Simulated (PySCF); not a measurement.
# Run report: V²⁺, atomic calculation

System: V²⁺, configuration 1s2 2s2 2p6 3s2 3p6 3d3, multiplicity 4.
Method: unrestricted HF, x2c-TZVPall, spin-free X2C-1e, Gaussian nucleus (PySCF).

## Input file
```python
from pyscf import gto, scf, dft, mp, cc
import basis_set_exchange as bse
mol = gto.M(atom="V 0 0 0", charge=2, spin=3, symmetry="D2h",
            basis=gto.basis.parse(bse.get_basis("x2c-TZVPall", elements=["V"], fmt="nwchem", header=False)),
            nucmod="G")
mf = scf.UHF(mol).sfx2c1e()
mf.irrep_nelec = {'Ag': (3, 3), 'B1g': (1, 0), 'B2g': (1, 0), 'B3g': (1, 0), 'B1u': (2, 2), 'B2u': (2, 2), 'B3u': (2, 2)}
mf.kernel()
```

The script is an equivalent of what the driver set up; the driver computed the properties (radii, ⟨L²⟩, response) afterwards. It also set what the script leaves out: max_cycle = 50, level_shift = 0.5, guess = sap. It held the occupations shell by shell, which the script's counts by irreducible representation don't always enforce.

Hardware: 1 thread of Arm Neoverse V2, 23 GiB of memory available, shared host.

The run was one of a batch that the task file lists, launched with:
```bash
OMP_NUM_THREADS=1 python <driver script> TASK.json OUT
```

## Log (extracts)
```
damping factor = 0
level_shift factor = 0.5
DIIS = <class 'pyscf.scf.diis.CDIIS'>
diis_start_cycle = 1
diis_space = 10
diis_damp = 0
SCF conv_tol = 1e-09
SCF conv_tol_grad = None
number electrons alpha = 12  beta = 9
irrep_nelec {'Ag': (3, 3), 'B1g': (1, 0), 'B2g': (1, 0), 'B3g': (1, 0), 'Au': (0, 0), 'B1u': (2, 2), 'B2u': (2, 2), 'B3u': (2, 2)}
alpha HOMO (B3g) = -1.40640601168126  LUMO (Ag) = -1.40640601168349

WARN: HOMO -1.40640601168126 >= LUMO -1.40640601168637

cycle= 1 E= -946.905838080688  delta_E= -2.31  |g|=  1.4  |ddm|= 1.93
alpha HOMO (B3g) = -0.788257843076052  LUMO (Ag) = 0.0412367512034861
  HOMO = -0.788257843076  LUMO = 0.0412367512035  gap/eV = 22.57170
cycle= 2 E= -947.404745124375  delta_E= -0.499  |g|= 0.288  |ddm|= 1.04
alpha HOMO (B3g) = -1.08795018800687  LUMO (Ag) = 0.0113273665102467
  HOMO = -1.08795018801  LUMO = 0.0113273665102  gap/eV = 29.91287
cycle= 3 E= -947.418896511085  delta_E= -0.0142  |g|= 0.0651  |ddm|= 0.17
alpha HOMO (B3g) = -1.10736362303299  LUMO (Ag) = 0.00567649173404217
  HOMO = -1.10736362303  LUMO = 0.00567649173404  gap/eV = 30.28736
cycle= 4 E= -947.420405663485  delta_E= -0.00151  |g|= 0.0203  |ddm|= 0.0489
alpha HOMO (B3g) = -1.11112150077116  LUMO (Ag) = 0.0032737124231601
  HOMO = -1.11112150077  LUMO = 0.00327371242316  gap/eV = 30.32424
cycle= 5 E= -947.420688776969  delta_E= -0.000283  |g|= 0.00517  |ddm|= 0.0205
alpha HOMO (B3g) = -1.11082679284017  LUMO (Ag) = 0.00315610258876431
  HOMO = -1.11082679284  LUMO = 0.00315610258876  gap/eV = 30.31302
cycle= 6 E= -947.420715550898  delta_E= -2.68e-05  |g|= 0.00179  |ddm|= 0.00492
alpha HOMO (B3g) = -1.11109806535208  LUMO (Ag) = 0.00301683310798717
  HOMO = -1.11109806535  LUMO = 0.00301683310799  gap/eV = 30.31661
cycle= 7 E= -947.420719072618  delta_E= -3.52e-06  |g|= 0.000635  |ddm|= 0.00162
alpha HOMO (B3g) = -1.11110620657299  LUMO (Ag) = 0.00300110802036935
  HOMO = -1.11110620657  LUMO = 0.00300110802037  gap/eV = 30.31640
cycle= 8 E= -947.420719501244  delta_E= -4.29e-07  |g|= 0.000232  |ddm|= 0.000538
alpha HOMO (B3g) = -1.11110311740677  LUMO (Ag) = 0.0030012404805313
  HOMO = -1.11110311741  LUMO = 0.00300124048053  gap/eV = 30.31632
cycle= 9 E= -947.420719556591  delta_E= -5.53e-08  |g|= 8.28e-05  |ddm|= 0.00019
alpha HOMO (B3g) = -1.11110506374969  LUMO (Ag) = 0.00300052844393495
  HOMO = -1.11110506375  LUMO = 0.00300052844393  gap/eV = 30.31636
cycle= 10 E= -947.420719563605  delta_E= -7.01e-09  |g|= 2.93e-05  |ddm|= 7.02e-05
alpha HOMO (B3g) = -1.11110521802915  LUMO (Ag) = 0.00300052250667715
  HOMO = -1.11110521803  LUMO = 0.00300052250668  gap/eV = 30.31636
cycle= 11 E= -947.420719564482  delta_E= -8.76e-10  |g|= 1.02e-05  |ddm|= 2.53e-05
converged SCF energy = -947.420719564482  <S^2> = 3.7518829  2S+1 = 4.0009414
```

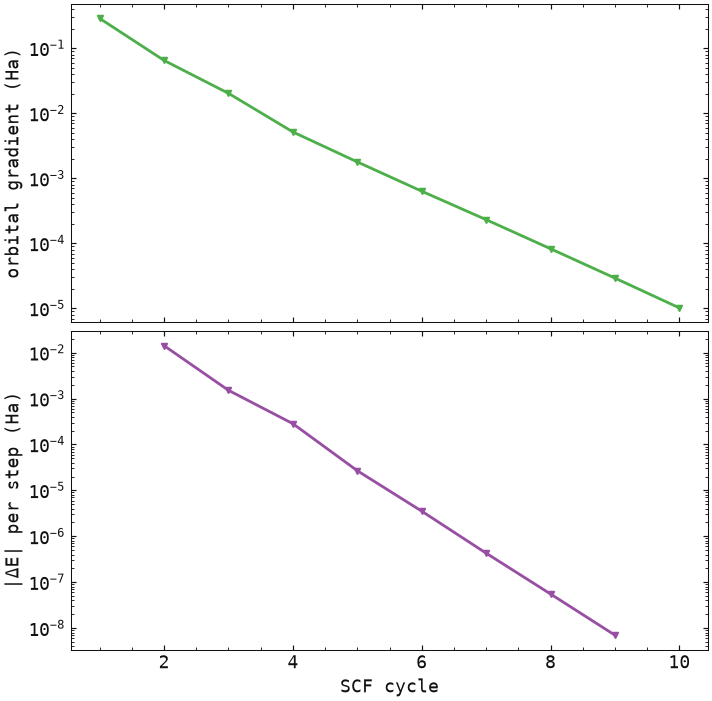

**Figure 1.** Convergence: orbital gradient and change of the energy from step to step (the smallest changes aren't drawn) against the SCF cycle. The residual falls at every step. It goes from 0.29 to 1.0×10⁻⁵ in 10 steps.

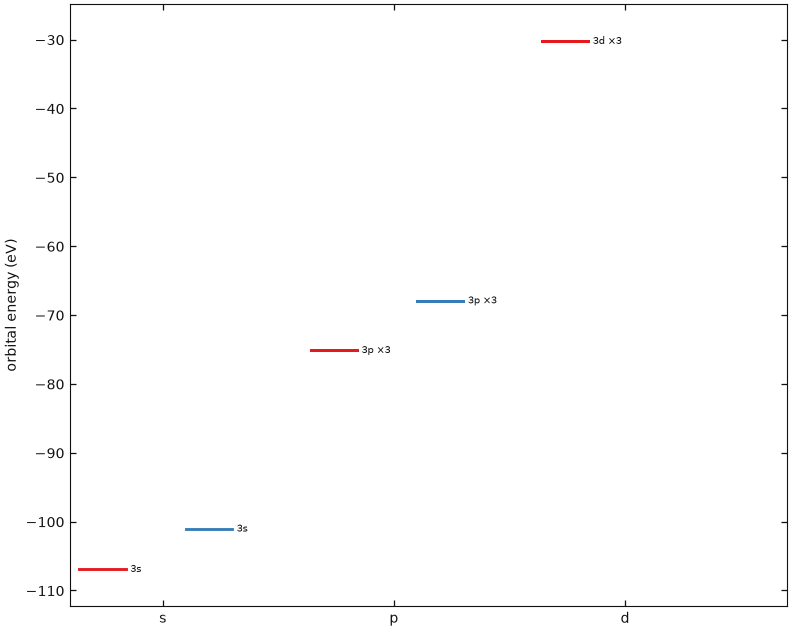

**Figure 2.** Orbital energies of the mean field, from the top down to −106.9 eV, by angular momentum, α spin at the left of each column and β at the right; ×n counts the orbitals under one label. The highest filled orbital is 3d α at −30.2 eV, the lowest empty one s α at 0.0816 eV.

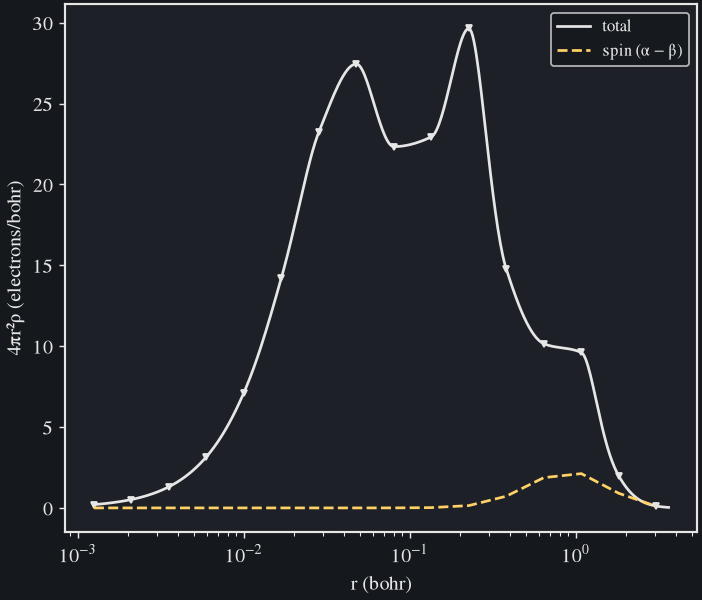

**Figure 3.** Spherically averaged radial density 4πr²ρ of the mean field and its spin part; markers are the stored points, which are sparse, and the line is a monotone interpolation between them. The largest stored value is 29.6 electrons/bohr at r = 0.23 bohr. Root-mean-square radii of the shells: 1s 0.0768, 2p 0.303, 2s 0.332, 3s 1.02, 3p 1.11, 3d 1.43 bohr.

## Results in brief

- outcome: converged
- total energy: −947.420720 hartree
- ⟨S²⟩: 3.752
- ⟨L²⟩: 12.03
- SCF iterations: 11

## Remarks

Limits: level shift left on, which raises the virtual orbital energies.

The PySCF run behind this needed 0.19 s of wall time on one thread of Arm Neoverse V2. The machine was shared with other jobs, which can slow a run. Work shared with other runs, such as the integrals, isn't counted.
